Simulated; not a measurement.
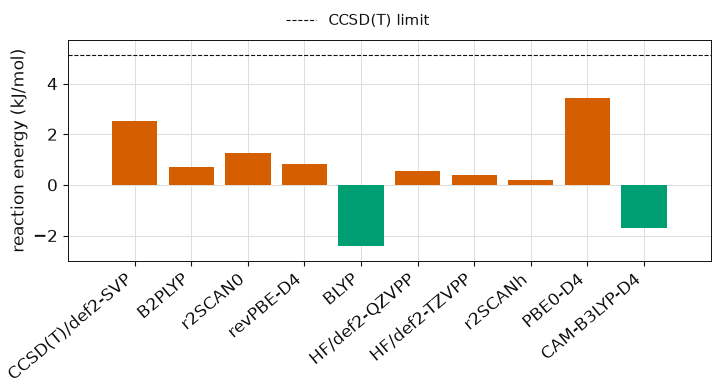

Electronic reaction energy of AlNH₃TeF ([NH2][Al]([F])[TeH]) + H₂S (S) → AlNH₃SF ([NH2][Al]([F])[SH]) + H₂Te ([TeH2]) (SMILES in brackets) at several levels (functionals in def2-TZVPP unless a basis is named), isolated molecules at PBE0-D4 triple-zeta geometries, minima by their frequencies, no zero-point or thermal terms. The line is frozen-core CCSD(T) at the basis limit (MP2 extrapolated from triple and quadruple zeta, plus CCSD(T) less MP2 in a smaller set). B2PLYP holds a correlation term that converges slowly with the basis, so part of the distance to the limit is basis error. No dispersion term is added to B2PLYP, r2SCAN0, BLYP and r2SCANh. The distance of CCSD(T)/def2-SVP to the limit includes basis error. Core potentials past Kr.

**What do zero-point energy and temperature add?**

Zero-point change −2.4 kJ/mol; at 298.15 K and 1 bar the CCSD(T) limit plus thermal terms gives an enthalpy of reaction of 1.5 and a free energy of 2.4 kJ/mol (harmonic PBE0-D4 modes, ideal gas).

**Give the values.**

```
           level  kJ/mol  less CCSD(T) limit
CCSD(T)/def2-SVP     2.5                −2.6
          B2PLYP     0.7                −4.4
         r2SCAN0     1.2                −3.9
       revPBE-D4     0.8                −4.3
            BLYP    −2.4                −7.6
   HF/def2-QZVPP     0.6                −4.6
   HF/def2-TZVPP     0.4                −4.7
         r2SCANh     0.2                −4.9
         PBE0-D4     3.4                −1.7
    CAM-B3LYP-D4    −1.7                −6.9
   CCSD(T) limit     5.1                 0.0
```

Known limits of this run: outer-core shells are correlated without core-valence functions, which makes the correlated values less sure; spin-orbit coupling is left out, and with Te it can shift these values.
